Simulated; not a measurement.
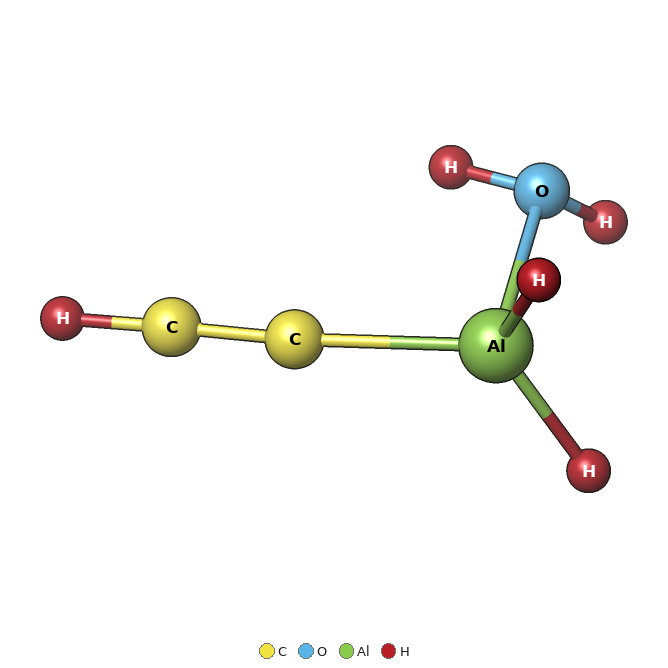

Ball-and-stick drawing of a structure.

The geometry was computed by an optimisation with PBE0-D4/def2-TZVP. No frequency run is at hand to confirm it as a minimum.

Describe the molecule.

It has 9 atoms: 2 carbon, 5 hydrogen, 1 aluminium and 1 oxygen (C₂H₅AlO). The point group is C1. Coordination, clear cases only: 2 C linear; 1 O trigonal pyramidal.

More results for the same structure follow; atom numbers are the same in all pictures, views and colours differ.

## Dipole moment

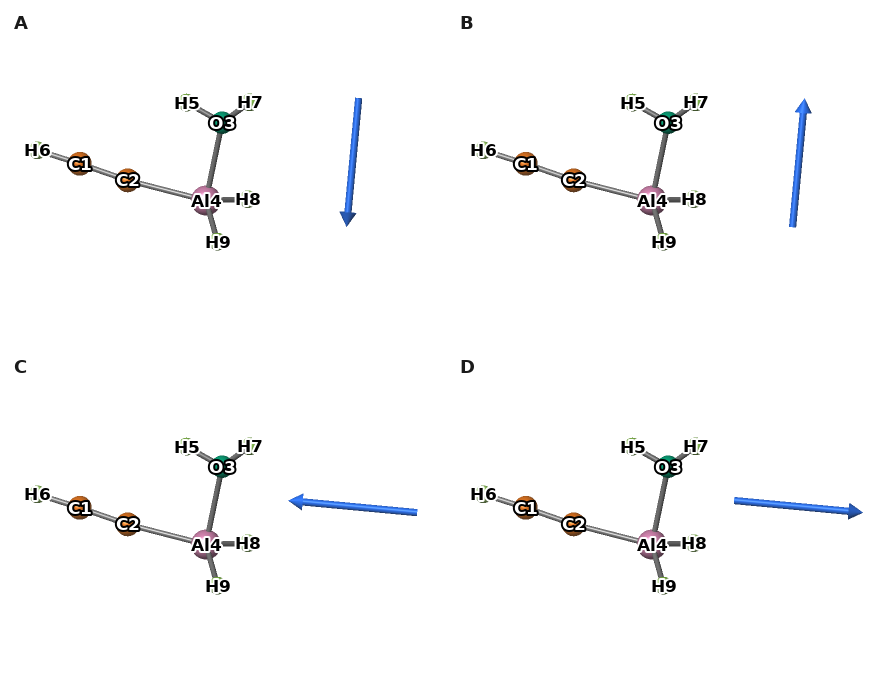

The same molecule four times, each with an arrow. No frequency run is at hand to confirm it as a minimum. Properties computed with RKS PBE0-D4/def2-TZVP.

Which arrow points along the dipole moment, from the negative to the positive end?

Answer. B. The dipole moment is 4.32 D; it points from the side of H9 to the side of H5, H7 (the outermost atoms at the two ends).

## Electronic properties

No frequency run is at hand to confirm it as a minimum. Level of theory: RKS PBE0-D4/def2-TZVPP.

Predict the main results.

- HOMO energy (Kohn–Sham orbital): −7.49 eV
- LUMO energy (Kohn–Sham orbital): −0.71 eV
- HOMO–LUMO gap: 6.78 eV
- dispersion correction: −11.9 kJ/mol

## Charges

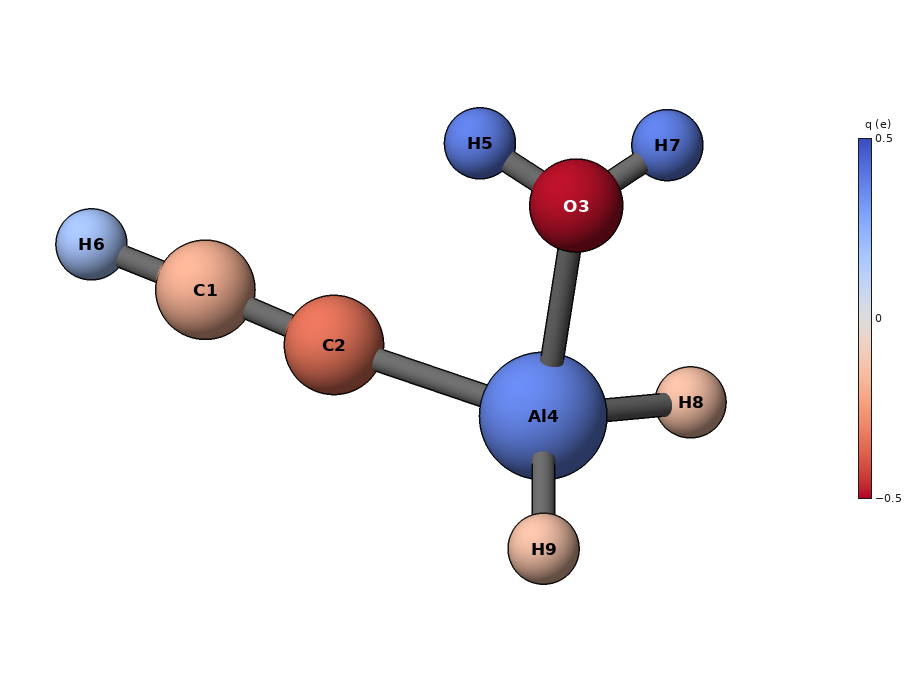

Atoms are coloured by their Mulliken charges. No frequency run is at hand to confirm it as a minimum. Level of theory: RKS PBE0-D4/def2-TZVP.

List the Mulliken charges.

```tsv
atom	value (e)
C1	−0.18
C2	−0.33
O3	−0.49
Al4	0.36
H5	0.37
H6	0.17
H7	0.37
H8	−0.14
H9	−0.13
```

Mulliken values depend strongly on the basis set and can even reverse the polarity of a bond.

Wall time of the runs with 9 atoms in the input: PBE0-D4/def2-TZVPP, 2.9 s; PBE0-D4/def2-TZVP, 25 s. They ran on 2 threads of Arm Neoverse V1. Launch command: `dft run in.yaml --threads 2 --pin off --events-out ev --progress --plain --max-ram 4352MiB`. The times give a sense of scale, and aren't a controlled comparison. The hosts were shared with other jobs. The program was a development build.
